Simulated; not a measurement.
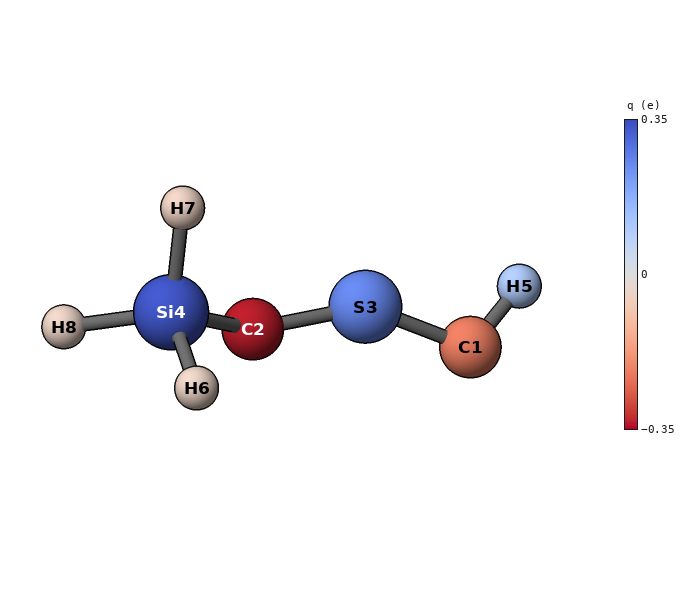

Atoms are coloured by their Mulliken charges. Computed geometry: PBE-D4/def2-SVP optimisation. No frequency run is at hand to confirm it as a minimum. Method: RKS PBE-D4/def2-SVP.

Give the Mulliken charges atom by atom.

```
atom  value (e)
  C1      −0.22
  C2      −0.33
  S3       0.25
 Si4       0.33
  H5       0.10
  H6      −0.04
  H7      −0.05
  H8      −0.04
```

Mulliken values depend strongly on the basis set and can even reverse the polarity of a bond.

The run behind this (8 atoms in its input) took 23 s of wall time on 2 threads of Arm Neoverse V2. The host was shared with other jobs. The program was a development build.
